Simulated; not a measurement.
# MnMoAs3: one candidate structure

Where does MnMoAs3 go from the start given, cubic perovskite type (Pm-3m, No. 221)?

Method: DFT PBE, scalar-relativistic, plane waves, PAW.

### Step 1. Starting point

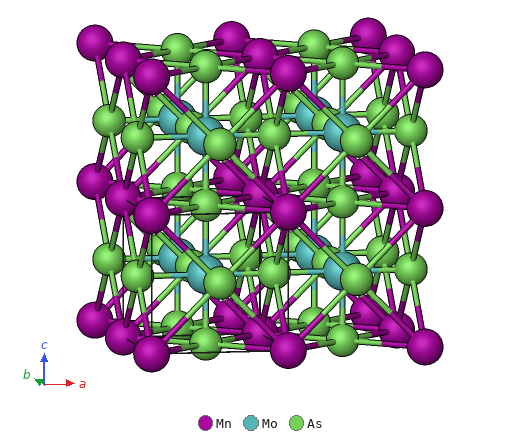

The starting structure, seen slightly off an axis (manganese purple, molybdenum teal, arsenic green). 2×2×2 cells are drawn. Atoms on the faces are drawn again on the opposite ones.

Coordinates:

```
Mn Mo As
1.0
     4.40467    0.00000    0.00000
     0.00000    4.40467    0.00000
     0.00000    0.00000    4.40467
Mn Mo As
1 1 3
Direct
  0.00000 0.00000 0.00000
  0.50000 0.50000 0.50000
  0.00000 0.50000 0.50000
  0.50000 0.00000 0.50000
  0.50000 0.50000 0.00000
```

### Step 2. A first look at the start

File input.yaml:

```yaml
crystal:
  lattice:
    - [4.4046664693, 0.0, 0.0]
    - [0.0, 4.4046664693, 0.0]
    - [0.0, 0.0, 4.4046664693]
  atoms:
    - { symbol: Mn, position: [0.0, 0.0, 0.0], spin: 4.0 }
    - { symbol: Mo, position: [0.5, 0.5, 0.5] }
    - { symbol: As, position: [0.0, 0.5, 0.5] }
    - { symbol: As, position: [0.5, 0.0, 0.5] }
    - { symbol: As, position: [0.5, 0.5, 0.0] }
basis:
  ecutwfc: 420
kpoints:
  mp_grid: { grid: [4, 4, 4] }
hamiltonian:
  xc: pbe
scf:
  occupations: { method: gaussian, width: 0.1 }
  lower_state_search: "off"
output:
  forces: true
  stress: true
  eigenvalues: true
  populations: true
magnetization:
  spin_polarized: true
```

Started as:

```bash
dft run input.yaml --threads 1 --pin off --max-ram 2560MiB --backend cpu --events-out ev --progress --plain --runs-dir out
```

What it wrote (excerpt; [...] marks lines left out):

```text
[...]
SCF converged after 15 iterations
Magnetization: 4.0396 μB (39.0198 up, 34.9802 down)
Absolute magnetization: 4.9344 μB (∫|ρ↑−ρ↓|, with the PAW one-centre terms)
Spin contamination: 0.4571 ħ² per cell (⟨S²⟩ above its minimum at these occupations)
Per-site moments (μB) at R_I (Å): [(4.241192367476636, 1.2847599308391533), (0.0772847150263226, 0.9084624592931251), (-0.0587729900535289, 0.9084624592931251), (-0.05877299005352804, 0.9084624592931251), (-0.05877299005352779, 0.9084624592931251)]
Free energy (F): -23416.288040 eV
[...]
E sigma→0 (E₀):  -23416.284432 eV
Entropy (-TS):   -0.007216 eV (-1.443 meV/atom)
Fermi energy:    15.193542 eV
[...]
--- Forces (eV/Å), atoms counted from 1 ---
  atom   1  Mn    -0.00000000     0.00000000     0.00000000
  atom   2  Mo     0.00000000    -0.00000000    -0.00000000
  atom   3  As     0.00000000     0.00000000    -0.00000000
  atom   4  As    -0.00000000    -0.00000000    -0.00000000
  atom   5  As    -0.00000000    -0.00000000     0.00000000
[...]
--- Stress (GPa, compression-positive) ---
       47.782924      -0.000000       0.000000
       -0.000000      47.782924       0.000000
        0.000000       0.000000      47.782924
  P = ⅓ Tr σ = 47.7829 GPa (477.829 kbar)
--- Band table (eV; the first three rows and the last of 20) ---
[...]
--- Löwdin populations: 5 sites ---
  site symbol       q [e]    m [muB]
     0     Mn     14.3554     4.4108
     1     Mo     14.3530     0.1171
     2     As     15.0019    -0.1590
     3     As     15.0019    -0.1590
     4     As     15.0019    -0.1590
  spilling = 0.003864 (of n_electrons = 74.000000)
```

Run time: 9.3 s. Hardware: 1 thread of Oxide Virtual Turin-like (Zen 5), shared host; peak memory 0.45 GiB.

Site by site:

| atom | moment in the atom's sphere (μB) | Löwdin electrons |
| --- | --- | --- |
| Mn1 | 4.24 | 14.36 |
| Mo2 | 0.08 | 14.35 |
| As3 | -0.06 | 15.00 |
| As4 | -0.06 | 15.00 |
| As5 | -0.06 | 15.00 |

The Löwdin counts miss 0.29 of the 74 electrons, which the atomic orbitals do not span, so they are no charges.

From the probe: pressure 47.8 GPa, largest force 0.00 eV/Å, gap on this mesh none (metal). Stress or forces are large, so a loose relaxation on a coarse mesh comes first.

### Step 3. Rough relaxation on the coarse mesh

input.yaml, as its differences from that of step 2:

```diff
@@ -6,3 +6,3 @@
   atoms:
-    - { symbol: Mn, position: [0.0, 0.0, 0.0], spin: 4.0 }
+    - { symbol: Mn, position: [0.0, 0.0, 0.0], spin: 4.67 }
     - { symbol: Mo, position: [0.5, 0.5, 0.5] }
@@ -27 +27,6 @@
   spin_polarized: true
+relax:
+  adjacent_minimum: "off"
+  f_tol: 0.04
+  max_steps: 70
+  cell: { stress_tol: 0.4 }
```

Started as:

```bash
dft run input.yaml --threads 1 --pin off --max-ram 2560MiB --backend cpu --events-out ev --progress --plain --runs-dir out
```

What it wrote:

```text
Warning: RAYON_NUM_THREADS=1 ignored (pool sized by the plan → 1); use --threads N
Engine: dft, x86_64-unknown-linux-gnu
Pseudopotentials: kind: paw
Pseudopotential: Mn, paw, valence charge 15, recommended cutoff 420 eV (normal), Mn.paw
Pseudopotential: Mo, paw, valence charge 14, recommended cutoff 420 eV (normal), Mo.paw
Pseudopotential: As, paw, valence charge 15, recommended cutoff 420 eV (normal), As.paw
Functional definition: PBE
  parameter kappa = 0.804
  parameter beta = 0.06672455060314922
  exchange = pbe_x(kappa = kappa, mu = beta*pi^2/3)
  correlation = pbe_c(beta = beta)
Crystal: 5 atoms, lattice volume = 85.455 Å³
Basis set: ecut = 420 eV, 1743 PW (Γ), exchange–correlation on 60×60×60 points (8 copies of the dense FFT grid, shifted against one another)
Bands: 48, of which v1, the nominal top of the filled ones, is band 37 counted from 1 (36 counted from 0)
Symmetry: 48 space group operations
Space group: Pm-3m (ITA 221), of the structure as read, at distance tolerance 4.4e-5 Å
Magnetic group: BNS 221.92 (UNI 1594), of the structure as read, at distance tolerance 4.4e-5 Å
k-points: 10 of 64
Non-local potential: Mn, projectors of the file, l = 0: 3, l = 1: 2, l = 2: 3, l = 3: 1
Non-local potential: Mo, projectors of the file, l = 0: 3, l = 1: 2, l = 2: 2, l = 3: 1
Non-local potential: As, projectors of the file, l = 0: 2, l = 1: 2, l = 2: 3, l = 3: 1
PAW form: soft (Blöchl's): semilocal exchange-correlation on the pseudo side does not see the compensation charge
PAW one-centre angular grid: Mn, 590 points (default); XC on 64 Gauss nodes
PAW one-centre angular grid: Mo, 590 points (default); XC on 64 Gauss nodes
PAW one-centre angular grid: As, 590 points (default); XC on 64 Gauss nodes
Initial density: superposition of atomic densities (chi_scale 0.1, normalization cell, long waves kept (reshape's long-wave potential 0.00 eV rms))
Starting moments: Σ|m| = 4.67 μB on 1 of 5 sites
Initial wavefunctions: pseudopotential atomic-orbital guess
Functional: x = pbe(κ = 0.804, μ = 0.2195149727645171), c = pbe(β = 0.06672455060314922)
SCF iter   1: F=—  HF=-23420.940775 eV  |F-HF|=—  |Δ(HF+E_count)|=         —  Δρ=2.59e-1 (↑5.11e-2 ↓2.59e-1)  dr2=9.59e1  dr2_m=9.77e0  M=1.366 μB ∫|m|=1.685 μB  β_m=0.30  ethr=3.10e-3  ⟨swp⟩=6.2  Hψ=3321  notcnv=0
preconditioner: auto → Kerker (q_TF=auto, 2.664 Å⁻¹)  [metal: Δε(μ)=0.005 eV  Ē_g=8.757 eV  σ=0.100 eV  W_gap=0.03  n_scr=26 (ndim 8)  ℏωp=21.3 eV  f_vac=0.000  D(μ)=5.83/eV (n_scr^D=80)]
spin=Collinear: Kerker preconditioning applied to the charge; magnetization (m = ρ↑ − ρ↓) channel mixes plain (no charge-response kernel on spin).
SCF iter   2: F=—  HF=-23419.317524 eV  |F-HF|=—  |Δ(HF+E_count)|=    1.62e0  Δρ=1.33e-1 (↑1.33e-1 ↓4.54e-2)  dr2=2.74e1  dr2_m=1.61e0  M=3.555 μB ∫|m|=4.259 μB  β_m=0.30  ethr=3.10e-3  ⟨swp⟩=4.0  Hψ=2341  notcnv=0  defer=55
SCF iter   3: F=—  HF=-23416.630037 eV  |F-HF|=—  |Δ(HF+E_count)|=    2.69e0  Δρ=3.06e-2 (↑3.06e-2 ↓2.35e-2)  dr2=2.09e0  dr2_m=2.54e-2  M=4.046 μB ∫|m|=4.904 μB  β_m=0.30  ethr=3.10e-3  ⟨swp⟩=2.9  Hψ=2070  notcnv=0  defer=62
SCF iter   4: F=—  HF=-23417.119578 eV  |F-HF|=—  |Δ(HF+E_count)|=   4.90e-1  Δρ=8.71e-2 (↑3.26e-2 ↓8.71e-2)  dr2=1.30e1  dr2_m=6.64e-1  M=3.207 μB ∫|m|=3.817 μB  β_m=0.30  ethr=2.83e-3  ⟨swp⟩=3.4  Hψ=2107  notcnv=0  defer=58
SCF iter   5: F=—  HF=-23416.317953 eV  |F-HF|=—  |Δ(HF+E_count)|=   8.02e-1  Δρ=1.17e-2 (↑5.89e-3 ↓1.17e-2)  dr2=4.25e-1  dr2_m=1.55e-2  M=4.025 μB ∫|m|=4.896 μB  β_m=0.30  ethr=2.83e-3  ⟨swp⟩=2.6  Hψ=1941  notcnv=0  defer=63
SCF iter   6: F=—  HF=-23416.284939 eV  |F-HF|=—  |Δ(HF+E_count)|=   3.30e-2  Δρ=4.44e-3 (↑4.44e-3 ↓2.37e-3)  dr2=1.35e-2  dr2_m=5.50e-3  M=4.034 μB ∫|m|=4.847 μB  β_m=0.30  ethr=5.74e-4  ⟨swp⟩=2.0  Hψ=1263  notcnv=0  defer=61
SCF iter   7: F=—  HF=-23416.285070 eV  |F-HF|=—  |Δ(HF+E_count)|=   1.31e-4  Δρ=4.00e-3 (↑1.69e-3 ↓4.00e-3)  dr2=2.59e-2  dr2_m=2.78e-3  M=4.035 μB ∫|m|=4.890 μB  β_m=0.30  ethr=1.82e-5  ⟨swp⟩=2.1  Hψ=1790  notcnv=0  defer=61
Mixer restart at iter 7: flushing history
spin-set hold released at iteration 7 (the charge has settled, or the pull on large starting moments outlasts its swing): the magnetisation degrees of freedom join the quasi-Newton model from the next iteration; the mixer history was flushed
SCF iter   8: F=—  HF=-23416.284345 eV  |F-HF|=—  |Δ(HF+E_count)|=   7.25e-4  Δρ=1.73e-3 (↑1.22e-3 ↓1.73e-3)  dr2=2.88e-3  dr2_m=1.20e-3  M=4.035 μB ∫|m|=4.882 μB  β_m=0.36  ethr=1.82e-5  ⟨swp⟩=2.0  Hψ=1401  notcnv=0  defer=61
SCF iter   9: F=—  HF=-23416.286334 eV  |F-HF|=—  |Δ(HF+E_count)|=   1.99e-3  Δρ=1.07e-3 (↑8.10e-4 ↓1.07e-3)  dr2=8.95e-4  dr2_m=5.49e-4  M=4.035 μB ∫|m|=4.896 μB  β_m=0.57  ethr=3.89e-6  ⟨swp⟩=2.0  Hψ=1072  notcnv=0  defer=61
SCF iter  10: F=—  HF=-23416.288050 eV  |F-HF|=—  |Δ(HF+E_count)|=   1.72e-3  Δρ=4.64e-4 (↑3.13e-4 ↓4.64e-4)  dr2=1.99e-4  dr2_m=7.63e-5  M=4.037 μB ∫|m|=4.917 μB  β_m=0.72  ethr=1.21e-6  ⟨swp⟩=2.0  Hψ=1639  notcnv=0  defer=61
SCF iter  11: F=—  HF=-23416.288192 eV  |F-HF|=—  |Δ(HF+E_count)|=   1.42e-4  Δρ=1.31e-4 (↑1.31e-4 ↓9.60e-5)  dr2=3.00e-5  dr2_m=6.40e-6  M=4.038 μB ∫|m|=4.930 μB  β_m=0.80  ethr=2.69e-7  ⟨swp⟩=2.0  Hψ=1641  notcnv=0  defer=61
SCF iter  12: F=—  HF=-23416.288040 eV  |F-HF|=—  |Δ(HF+E_count)|=   1.52e-4  Δρ=6.78e-5 (↑5.77e-5 ↓6.78e-5)  dr2=1.69e-5  dr2_m=2.58e-7  M=4.039 μB ∫|m|=4.934 μB  β_m=0.83  ethr=4.06e-8  ⟨swp⟩=2.0  Hψ=1557  notcnv=0  defer=61
SCF iter  13: F=—  HF=-23416.288040 eV  |F-HF|=—  |Δ(HF+E_count)|=   3.94e-7  Δρ=3.22e-5 (↑3.22e-5 ↓3.20e-5)  dr2=3.98e-6  dr2_m=1.17e-8  M=4.040 μB ∫|m|=4.934 μB  β_m=0.84  ethr=2.29e-8  ⟨swp⟩=2.2  Hψ=1410  notcnv=0  defer=61
SCF iter  14: F=—  HF=-23416.288040 eV  |F-HF|=—  |Δ(HF+E_count)|=   2.17e-7  Δρ=1.53e-5 (↑8.16e-6 ↓1.53e-5)  dr2=4.56e-7  dr2_m=3.24e-8  M=4.040 μB ∫|m|=4.934 μB  β_m=0.92  ethr=5.38e-9  ⟨swp⟩=2.8  Hψ=1520  notcnv=0  defer=61
iter 15 did not close the SCF: its close was put off until two iterations running show no level that it waits for move by more than its bar (scf_convergence_deferred on its scf_iter line)
SCF iter  15: F=-23416.288040 eV  HF=-23416.288040 eV  |F-HF|=1.76e-9  |Δ(HF+E_count)|=   1.23e-8  Δρ=1.81e-6 (↑1.62e-6 ↓1.81e-6)  dr2=5.05e-9  dr2_m=1.36e-9  M=4.040 μB ∫|m|=4.934 μB  β_m=0.96  ethr=1.35e-10  ⟨swp⟩=8.4  Hψ=3648  notcnv=0
iter 16 did not close the SCF: its close was put off until two iterations running show no level that it waits for move by more than its bar (scf_convergence_deferred on its scf_iter line)
SCF iter  16: F=-23416.288040 eV  HF=-23416.288040 eV  |F-HF|=1.89e-10  |Δ(HF+E_count)|=   3.56e-9  Δρ=7.16e-7 (↑3.78e-7 ↓7.16e-7)  dr2=5.90e-10  dr2_m=9.97e-11  M=4.040 μB ∫|m|=4.934 μB  β_m=0.98  ethr=6.83e-12  ⟨swp⟩=1.1  Hψ=2446  notcnv=0
SCF iter  17: F=-23416.288040 eV  HF=-23416.288040 eV  |F-HF|=8.37e-11  |Δ(HF+E_count)|=  1.42e-10  Δρ=2.55e-7 (↑2.55e-7 ↓8.10e-8)  dr2=9.02e-11  dr2_m=8.51e-12  M=4.040 μB ∫|m|=4.934 μB  ethr=1.00e-12  ⟨swp⟩=1.0  Hψ=2672  notcnv=0
SCF 1 converged in 17 iterations: F = -23416.288040 eV  dr2 = 9.02e-11
relax step   1: F+E_penalty+E_count = -23416.28803966 eV  Δ(F+E_penalty+E_count) = +0.000e0 eV  max|allowed force component| = 3.871e-29 eV/Å  Δτ_max = 0.0000 Å  P = +47.783 GPa  Ω = 85.455 Å³  (17 SCF iters, dr2 threshold 1.00e-7 eV, accepted)
[... from here on, the SCF cycles and remarks between the steps are left out ...]
relax step   2: F+E_penalty+E_count = -23418.88566052 eV  Δ(F+E_penalty+E_count) = -2.598e0 eV  max|allowed force component| = 4.315e-29 eV/Å  Δτ_max = 0.0000 Å  P = +18.809 GPa  Ω = 98.572 Å³  energy of the carried Pulay correction = -3.419e-3 eV  (11 SCF iters, dr2 threshold 5.00e-7 eV, accepted)
relax step   3: F+E_penalty+E_count = -23419.65993091 eV  Δ(F+E_penalty+E_count) = -7.743e-1 eV  max|allowed force component| = 1.135e-29 eV/Å  Δτ_max = 0.0000 Å  P = +5.163 GPa  Ω = 109.445 Å³  energy of the carried Pulay correction = -5.907e-3 eV  (11 SCF iters, dr2 threshold 5.00e-7 eV, accepted)
relax step   4: F+E_penalty+E_count = -23419.74692509 eV  Δ(F+E_penalty+E_count) = -8.699e-2 eV  max|allowed force component| = 6.058e-29 eV/Å  Δτ_max = 0.0000 Å  P = +0.896 GPa  Ω = 114.205 Å³  energy of the carried Pulay correction = -6.913e-3 eV  (9 SCF iters, dr2 threshold 5.00e-7 eV, accepted)
relax step   5: F+E_penalty+E_count = -23419.74981531 eV  Δ(F+E_penalty+E_count) = -2.890e-3 eV  max|allowed force component| = 5.134e-30 eV/Å  Δτ_max = 0.0000 Å  P = +0.055 GPa  Ω = 115.258 Å³  energy of the carried Pulay correction = -7.129e-3 eV  (7 SCF iters, dr2 threshold 5.00e-7 eV, accepted)
relax step   6: F+E_penalty+E_count = -23419.78295734 eV  Δ(F+E_penalty+E_count) = -3.314e-2 eV  max|allowed force component| = 3.208e-30 eV/Å  Δτ_max = 0.0000 Å  P = +0.614 GPa  Ω = 115.258 Å³  stress off target by 6.14e-1 GPa  SCF on the basis re-selected at this cell (its energy is not comparable with the rows above)  (8 SCF iters)
relax step   7: F+E_penalty+E_count = -23419.78444678 eV  Δ(F+E_penalty+E_count) = -1.489e-3 eV  max|allowed force component| = 1.857e-30 eV/Å  Δτ_max = 0.0000 Å  P = +0.063 GPa  Ω = 116.035 Å³  energy of the carried Pulay correction = -1.433e-4 eV  (6 SCF iters, dr2 threshold 5.00e-7 eV, accepted)
relax step   8: F+E_penalty+E_count = -23419.78457246 eV  Δ(F+E_penalty+E_count) = -1.257e-4 eV  max|allowed force component| = 7.941e-30 eV/Å  Δτ_max = 0.0000 Å  P = +0.061 GPa  Ω = 116.035 Å³  stress off target by 6.09e-2 GPa  SCF on the basis re-selected at this cell (its energy is not comparable with the rows above)  (5 SCF iters)
basis re-selected at this cell: Δ(F+E_penalty+E_count) = -1.257e-4 eV, ΔP = -0.002 GPa vs the last step (what re-selecting the basis moved, of the pressure what is left beyond the Pulay correction that the steps carried, after the strain that the cell walked since its last selection, with what the two solves' SCF thresholds leave and, on support functions, any second-order correction that the steps lacked; it is no measure of the basis error at this ecutwfc). This SCF's stress stands 6.09e-2 GPa from its target on what of the cell is left free (relax.cell.stress_tol is 4.00e-1 GPa) and its largest allowed force component is 7.94e-30 eV/Å (relax.f_tol is 4.00e-2 eV/Å): within both
SCF converged after 5 iterations
Magnetization: 4.2921 μB (39.1460 up, 34.8540 down)
Absolute magnetization: 5.6205 μB (∫|ρ↑−ρ↓|, with the PAW one-centre terms)
Spin contamination: 0.6316 ħ² per cell (⟨S²⟩ above its minimum at these occupations)
Per-site moments (μB) at R_I (Å): [(4.657855430145749, 1.4226751771659965), (0.14172407492515676, 1.0059832651998488), (-0.10977346143242123, 1.0059832651998488), (-0.10977346143242127, 1.0059832651998488), (-0.10977346143242105, 1.0059832651998488)]
Free energy (F): -23419.784572 eV
Harris-Foulkes:  -23419.784572 eV  (|F-HF|=1.03e-7)
Internal energy: -23419.765542 eV  (E = F + TS)
E sigma→0 (E₀):  -23419.775057 eV
Entropy (-TS):   -0.019031 eV (-3.806 meV/atom)
Fermi energy:    10.153709 eV
--- Per-component energies (eV) ---
  E_band       = -1248.895866
  E_kinetic    = 1045.389442
  E_local      = -9122.564673  (includes V_loc(G=0)·N_el)
  E_nonlocal   = -1614.479535
  E_hartree    = 4401.796063
  E_xc         = -528.445612
  E_vxc        = -603.509687  (∫ρ·V_xc dr)
  E_paw        = -10013.889280  (= ΣΔE_a)
  E_vpaw       = 242.673795  (= ΣTr[D̂ρ^β])
  E_aug_tail   = 0.000040  (compensation charges beyond the density's cutoff)
  E_ewald      = -7587.571986
  E_smearing   = -0.019031  (= −TS)
  E_closure    = -0.000000  (closes the sum)
  Σ components = -23419.784572   (vs F -23419.784572, Δ=0.00e0)
--- Forces (eV/Å), atoms counted from 1 ---
  atom   1  Mn     0.00000000    -0.00000000    -0.00000000
  atom   2  Mo     0.00000000    -0.00000000     0.00000000
  atom   3  As    -0.00000000    -0.00000000    -0.00000000
  atom   4  As    -0.00000000     0.00000000    -0.00000000
  atom   5  As     0.00000000     0.00000000    -0.00000000
  max |Σ_I F_I| component: 7.63e-30 eV/Å
--- Stress (GPa, compression-positive) ---
        0.060887       0.000000      -0.000000
        0.000000       0.060887      -0.000000
       -0.000000      -0.000000       0.060887
  P = ⅓ Tr σ = 0.0609 GPa (0.609 kbar)
--- Band table (eV; the first three rows and the last of 20) ---
  k-point 0 ↑: bands = ["-72.1163", "-51.2405", "-40.8677", "-40.8677", "-40.8677", "-25.8701", "-25.8701", "-25.8695", "-25.8695", "-25.8695", "-25.8646", "-25.7977", "-25.7977", "-25.7965", "-25.7965", "-25.7965", "-25.7950", "-25.7839", "-25.7839", "-25.7839", "-25.4317", "-25.4317", "-25.4317", "-2.4006", "-0.3542", "-0.3542", "6.4029", "6.4029", "6.4029", "6.7475", "6.7475", "6.7475", "6.8104", "6.8104", "8.6023", "8.6023", "8.6023", "8.9614", "9.8933", "9.8933", "9.8933", "10.9484", "10.9484", "10.9484", "11.1110", "11.1110", "15.5871", "15.5871"]
[... 3 lines left out ...]
--- Relaxed structure (6 steps of the walk, 6 accepted, 2 SCFs on fresh bases) ---
  F+E_penalty+E_count = -23419.78457246 eV   max|allowed force component| = 7.941e-30 eV/Å   (the final SCF, on the basis selected at the relaxed cell)
  cell:  # Å, volume = 116.0354 Å³
    - [4.877494619150783, 3.438587421541377e-33, -1.0913603018194337e-33]
    - [2.2830294549090354e-33, 4.877494619150783, -3.851859888774472e-34]
    - [-4.429638872090642e-33, -3.851859888774472e-34, 4.877494619150783]
  atoms:
    - { symbol: Mn, position: [1.0099964627710593e-35, 2.1236115029240625e-36, 7.74292665919791e-37] }
    - { symbol: Mo, position: [0.5, 0.5, 0.5] }
    - { symbol: As, position: [-6.866154082242978e-36, 0.5, 0.5] }
    - { symbol: As, position: [0.5, 1.5941319598706663e-37, 0.5] }
    - { symbol: As, position: [0.5, 0.5, -2.5050645069460958e-37] }
--- Löwdin populations: 5 sites ---
  site symbol       q [e]    m [muB]
     0     Mn     14.2374     4.8192
     1     Mo     14.0023     0.2010
     2     As     15.1775    -0.2452
     3     As     15.1775    -0.2452
     4     As     15.1775    -0.2452
  spilling = 0.003078 (of n_electrons = 74.000000)
```

It took 54 s on 1 thread of Oxide Virtual Turin-like (Zen 5), shared host; peak memory 0.53 GiB.

Relaxation path:

```
step  energy from step 1 (eV/cell)  largest force component (eV/Å)  pressure (GPa)  volume (Å³)
   1                        0.0000                          0.0000           47.78        85.46
   2                       -2.5976                          0.0000           18.81        98.57
   3                       -3.3719                          0.0000            5.16       109.44
   4                       -3.4589                          0.0000            0.90       114.21
   5                       -3.4618                          0.0000            0.06       115.26
   6                       -3.4949                          0.0000            0.61       115.26
   7                       -3.4964                          0.0000            0.06       116.04
   8                       -3.4965                          0.0000            0.06       116.04
```

Step 1 is the start. Steps 6, 8 each repeat the geometry before them on a plane-wave basis chosen anew, so the energy can jump there without any move.

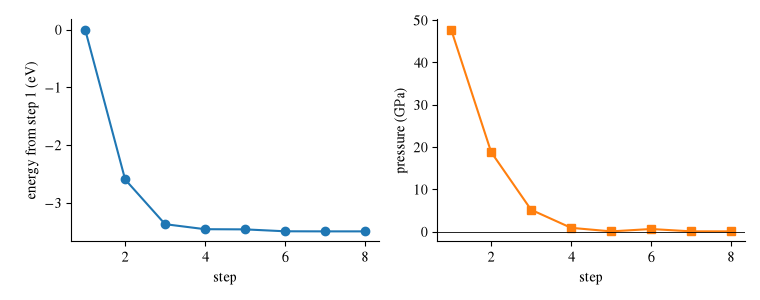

Energy and pressure along the relaxation.

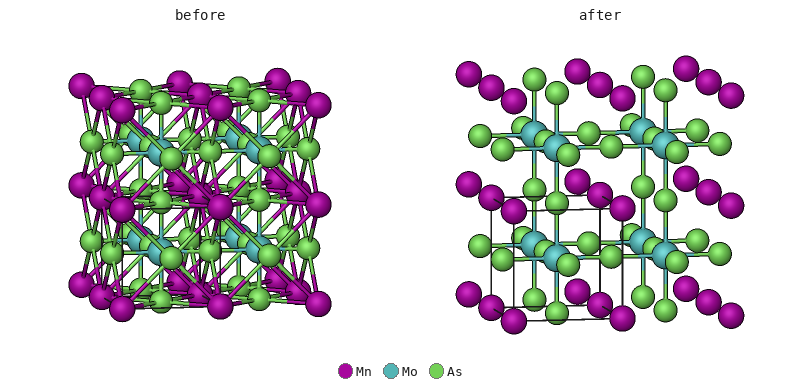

The structure before (left) and after (right) the relaxation, drawn at the same scale.

|  | before | after | change |
| --- | --- | --- | --- |
| a (Å) | 4.405 | 4.877 | +10.7 % |
| b (Å) | 4.405 | 4.877 | +10.7 % |
| c (Å) | 4.405 | 4.877 | +10.7 % |
| volume (Å³/atom) | 17.09 | 23.21 | +35.8 % |
| shortest distance (Å) | 2.202 | 2.439 | +10.7 % |
| space group (0.01 Å) | Pm-3m | Pm-3m | same |

The run keeps the 48 symmetry operations of the start, so it could not have lowered the symmetry.

Site by site:

| atom | moment in the atom's sphere (μB) | Löwdin electrons |
| --- | --- | --- |
| Mn1 | 4.66 | 14.24 |
| Mo2 | 0.14 | 14.00 |
| As3 | -0.11 | 15.18 |
| As4 | -0.11 | 15.18 |
| As5 | -0.11 | 15.18 |

The Löwdin counts miss 0.23 of the 74 electrons, which the atomic orbitals do not span, so they are no charges.

[end of part 1 of 2]
